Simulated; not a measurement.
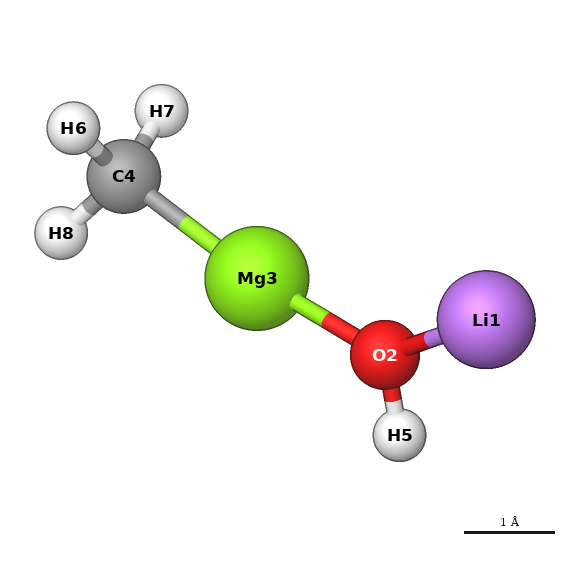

Numbered structure. The species has charge +1 and is a spin singlet. Computed geometry: PBE0-D4/def2-TZVP optimisation. No frequency run is at hand to confirm it as a minimum.

Give the bond lengths.

| bond | length (Å) |
| --- | --- |
| Li1–O2 | 1.774 |
| O2–Mg3 | 1.912 |
| O2–H5 | 0.963 |
| Mg3–C4 | 2.053 |
| C4–H6 | 1.092 |
| C4–H7 | 1.092 |
| C4–H8 | 1.092 |

The PBE0-D4/def2-TZVP relaxation behind this (8 atoms in its input) needed 27 s of wall time on 2 threads of Arm Neoverse V2. The host was shared, and the program was a development build.
